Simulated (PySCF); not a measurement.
C7H10, SMILES `C1=CC2CCC1C2`.

Level of theory: PBE0/def2-SVP (PySCF), at a geometry from GFN2-xTB. No frequency check shows the geometry to be a minimum. Without diffuse functions Rydberg states are missing, so the states' numbers hold for this basis only.

Geometry (Å), atoms numbered from 1:

```
C1       1.2563    0.6631   -0.5097
C2       1.2563   -0.6631   -0.5098
C3       0.0838   -1.1150    0.3223
C4      -1.1726   -0.7699   -0.5123
C5      -1.1726    0.7700   -0.5122
C6       0.0839    1.1150    0.3224
C7       0.0420   -0.0001    1.3721
H8       1.9051    1.3300   -1.0478
H9       1.9051   -1.3300   -1.0479
H10      0.1164   -2.1413    0.6804
H11     -1.1095   -1.1861   -1.5169
H12     -2.0664   -1.1678   -0.0323
H13     -1.1095    1.1863   -1.5168
H14     -2.0664    1.1678   -0.0322
H15      0.1164    2.1412    0.6805
H16     -0.8670   -0.0001    1.9717
H17      0.9139   -0.0000    2.0248
```

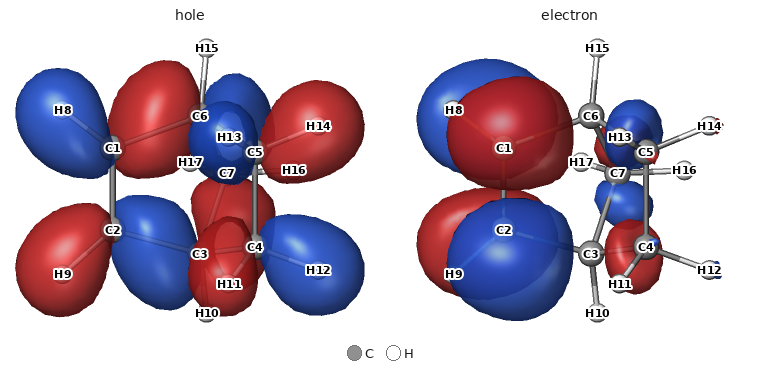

Leading natural transition orbital pair of S₃ (full linear response singlet states); the surfaces enclose about 78 % of each orbital's density.

**Where does the state lie, and where do hole and electron sit?**

7.60 eV (163 nm), f = 0.024; the leading pair carries 76 %; hole on C1 and C2 (16 % each), C3 and C6 (11 % each) and C4, C5 and C7 (7 % each), electron on C1 and C2 (26 % each) (shares are of the whole state, not of the leading pair alone); their centroids lie 0.4 Å apart; S₂ lies within 0.1 eV of it. In canonical orbitals it is mainly HOMO−1 → LUMO (74 %). The HOMO–LUMO gap is 7.47 eV.

Cost: the PySCF run behind this (17 atoms in its input) took 5.8 min of wall time on one thread of AMD EPYC 9R45 (Zen 5). The host was shared with other jobs, which can slow a run.
